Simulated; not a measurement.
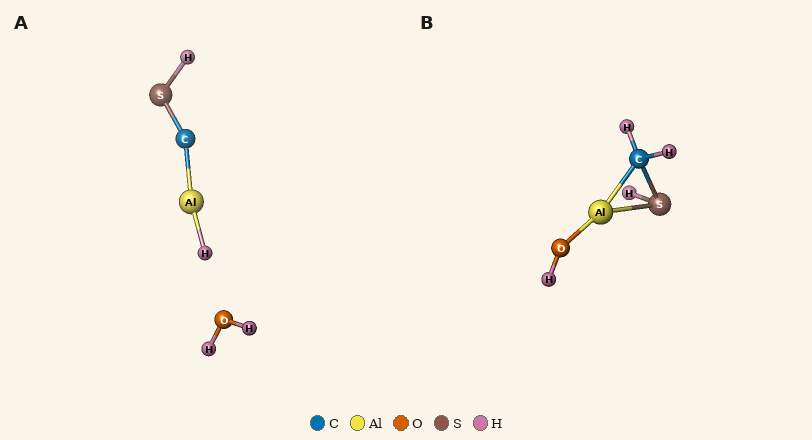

2 stationary structures of one formula. State: charge +1, singlet. Geometries: PBE0-D4/def2-TZVP. Electronic energies: RHF-CCSD(T) (frozen core)/def2-TZVPP, without zero-point energy. No frequency run is at hand to confirm each as a minimum. Each is one conformer, not always the lowest.

Which is lowest in energy, and by how much?

B is lowest (C1); A lies 418.1 kJ/mol above it.

Run times: of two timed runs behind this (CCSD(T)/def2-TZVPP), the shorter took 70 s of wall time and the longer 79 s, on 2 threads of Arm Neoverse V1. Shared hosts; development build.
